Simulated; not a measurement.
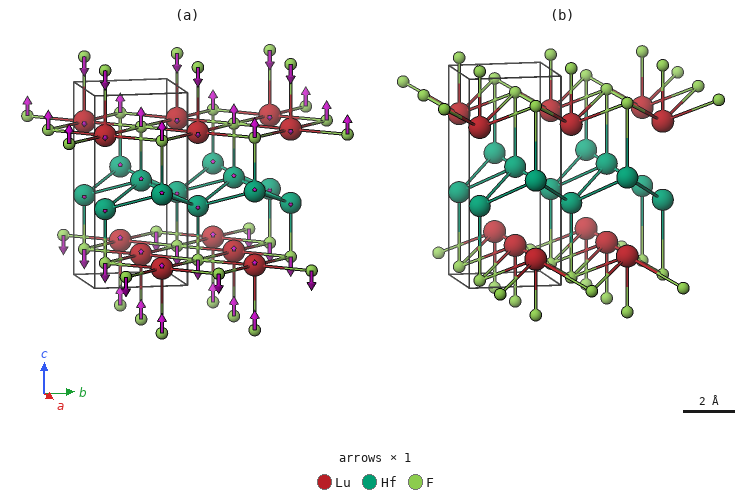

The structure of crystalline LuHfF (a generated structure, set up in P4/nmm) (coarse preliminary run) before (left) and after (right) a relaxation, at one scale. The purple arrows give the displacements (the part carried along by the change of the cell is left out), at their true length.

A ball-and-stick model of the cell of the calculation, repeated 2 × 2 × 1 with one cell outlined, seen slightly off an axis.

Level of theory: DFT PBE, scalar-relativistic, plane waves, PAW.

Input file:
```yaml
crystal:
  lattice:
    - [3.79220265, 0.0, 0.0]
    - [0.0, 3.79220265, 0.0]
    - [0.0, 0.0, 7.76646833]
  atoms:
    - { symbol: Lu, position: [0.5, 0.0, 0.83065999] }
    - { symbol: Lu, position: [0.0, 0.5, 0.16934001] }
    - { symbol: Hf, position: [0.5, 0.0, 0.44808] }
    - { symbol: Hf, position: [0.0, 0.5, 0.55192] }
    - { symbol: F, position: [0.5, 0.0, 0.1681] }
    - { symbol: F, position: [0.0, 0.5, 0.8319] }
basis:
  ecutwfc: 420
kpoints:
  mp_grid: { grid: [4, 4, 2] }
hamiltonian:
  xc: pbe
scf:
  occupations: { method: gaussian, width: 0.1 }
  lower_state_search: "off"
output:
  forces: true
  stress: true
  eigenvalues: true
relax:
  adjacent_minimum: "off"
  f_tol: 0.04
  max_steps: 70
  cell: { stress_tol: 0.4 }
```

Run as
```bash
dft run input.yaml --threads 1 --pin off --max-ram 2560MiB --backend cpu --events-out ev --progress --plain --runs-dir out
```

Question: What changed between the two?

Answer: The energy falls by 258 meV per atom in 9 accepted moves (12 points after the start). The largest force component goes from 2.1 to 0.017 eV/Å. Pressure: 5.73 GPa at the start and 0.03 GPa at the end. The line search rejected the trial step at point 6 of the run, counted from 0. The SCF was repeated twice at an unchanged geometry on a basis and grid sized afresh for the cell, which shifted the energy by 4.7 meV per atom at most. The largest moves relative to the cell, 0.83 Å, are those of F5 and F6. F6 goes along +c. Largest moves by element: F 0.83 Å, Lu 0.24 Å, Hf 0.18 Å. Cell: a = b 3.792 → 3.741 Å (−1.4 %), c 7.766 → 8.432 Å (+8.6 %). Volume +5.6 %. Some distances before and after: Hf3–F5 2.174 → 3.006 Å, Lu1–F5 2.621 → 2.256 Å, Lu1–Hf3 2.971 → 3.169 Å, Lu1–F6 2.682 → 2.856 Å. Bond angles that change, for instance: F5–Lu2–F5 179.6° → 135.7°, Lu2–F5–Lu2 179.6° → 135.7°, F5–Lu2–F6 89.8° → 67.9°. The space group stays P4/nmm (No. 129). Cost: 4.9 min on 1 thread of Intel(R) Xeon(R) Processor @ 2.50GHz (Skylake/Cascade Lake), on a shared host, peak memory 0.49 GiB.

Limits of the set-up: without a dispersion correction the spacing of layers or molecules that only dispersion holds together is unreliable.
